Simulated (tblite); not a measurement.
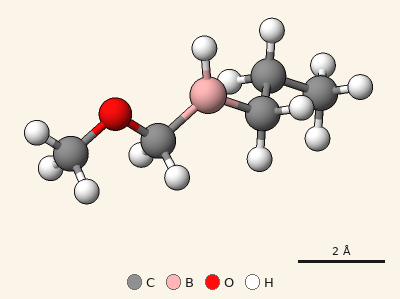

C$_{5}$H$_{13}$BO, before the relaxation. Style: ball-and-stick. Shown from a free direction.

Method: GFN2-xTB geometry optimisation, gas phase (tblite).

```xyz
20

C    -3.4607    0.0365    0.0005
C    -2.0336    0.5234   -0.1613
C    -1.0999   -0.6326   -0.5746
B     0.3945   -0.1155   -0.7468
C     1.5525   -0.7362    0.1696
O     2.7692   -0.1137   -0.1765
C     3.8052   -0.6477    0.6204
H    -4.1072    0.8944    0.3141
H    -3.5270   -0.7564    0.7784
H    -3.8515   -0.3619   -0.9592
H    -1.6890    0.9344    0.8195
H    -2.0052    1.3263   -0.9115
H    -1.4499   -1.0400   -1.5433
H    -1.1386   -1.4407    0.1787
H     0.6403    0.7276   -1.5285
H     1.2875   -0.5458    1.2397
H     1.5967   -1.8260   -0.0313
H     3.9269   -1.7472    0.4419
H     3.6211   -0.4520    1.7103
H     4.7637   -0.1536    0.3569
```

Where does the relaxation end?

The energy falls by 19.1 kJ/mol in 126 geometry steps. The atom that moves furthest after the best rigid fit is H15 (0.71 Å). By element the largest moves are H 0.71 Å, B 0.44 Å, C 0.37 Å, O 0.11 Å. Some distances before and after: C1–H8 1.119 → 1.088 Å, B4–C5 1.602 → 1.579 Å, C1–H10 1.110 → 1.088 Å, C7–H18 1.121 → 1.099 Å. Among the angles between lasting bonds that change: H16–C5–H17 110.5° → 104.9°, B4–C5–O6 108.2° → 113.8°, C2–C3–B4 110.7° → 116.0°. Among other motions, groups turn about C3–B4 by about 30°.

Step by step:

```tsv
step	E − E(0), kJ/mol
0	0.00
1	-10.90
2	-15.14
3	-16.02
4	-16.73
5	-17.00
6	-17.23
7	-17.33
8	-17.42
9	-17.48
10	-17.55
16	-17.73
22	-17.75
28	-17.80
34	-17.83
41	-17.87
47	-17.90
53	-17.94
59	-18.11
65	-18.27
71	-18.41
77	-18.53
83	-18.71
89	-18.80
95	-18.87
102	-19.00
108	-19.03
114	-19.07
120	-19.11
126	-19.13
```

The structure at the end:

```xyz
20

C    -3.5650   -0.0910   -0.1979
C    -2.1998    0.5862   -0.2328
C    -1.0571   -0.4354   -0.2649
B     0.3939    0.1572   -0.4007
C     1.6020   -0.6381    0.2326
O     2.8756   -0.1503   -0.1577
C     3.9348   -0.8436    0.4422
H    -4.3617    0.6490   -0.1677
H    -3.6531   -0.7243    0.6827
H    -3.7071   -0.7121   -1.0799
H    -2.0899    1.2183    0.6507
H    -2.1345    1.2323   -1.1098
H    -1.2060   -1.0683   -1.1490
H    -1.1620   -1.1070    0.5915
H     0.5922    1.1580   -0.9691
H     1.5155   -0.5764    1.3342
H     1.5413   -1.7167    0.0040
H     3.9125   -1.9121    0.1851
H     3.9075   -0.7503    1.5367
H     4.8560   -0.4020    0.0668
```

After the run, drawn alike:

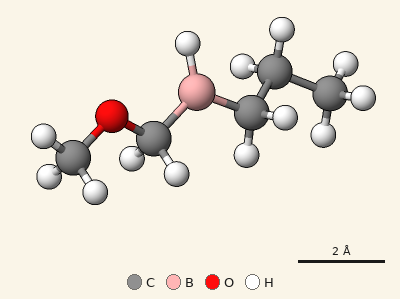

The GFN2-xTB geometry optimisation behind this (20 atoms in its input) took 1.2 s of wall time on one thread of Arm Neoverse N1, with a peak memory of 0.18 GiB. The host was shared with other jobs, which can slow a run.
